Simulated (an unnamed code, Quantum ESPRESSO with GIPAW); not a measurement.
# What ¹⁷O NMR sees of each atom in Zn₅P₆O₂₀ glass

The model of phosphate glass has 31 atoms (Zn₅P₆O₂₀). It was melted and quenched by classical molecular dynamics and then relaxed with PBE. Each point is one O atom, with its shielding from a GIPAW calculation (PBE, Quantum ESPRESSO), turned into a shift against liquid water by a line through measured crystals, and its coupling from the field gradient by the unnamed code.

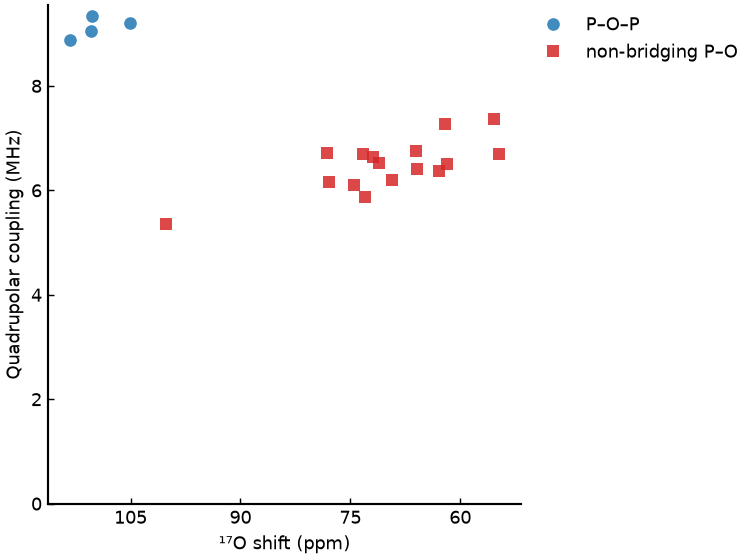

Oxygens in P–O–P bridges average 109.8 ppm and oxygens bound to one P and not bridging 69.9 ppm. The two don't overlap on this axis. Computed so, ¹⁷O couplings come out about 10 to 20 % above those measured in silica. The cell is small and was cooled many orders of magnitude faster than a real melt, so the shares of the kinds of atom aren't those of the real glass; how the kinds differ is what it shows.

Measured cost of this study's runs, whether or not they are used above (PBE, Zn5P6O20, 31 atoms, k-mesh 2×2×2), on shared hosts:

| program | run | cutoff | hardware | wall time |
| --- | --- | --- | --- | --- |
| unnamed code | cell relaxation | 420 eV | 4 threads of Arm Neoverse V1 | 7 min |
| unnamed code | SCF and fields at the nuclei | 420 eV | 4 threads of Arm Neoverse V1 | 19 s |

Each time is that of one step. Some steps read the files of earlier runs, which need not all be listed here.

[This study's Quantum ESPRESSO runs used a patched development version (8.0dev).]
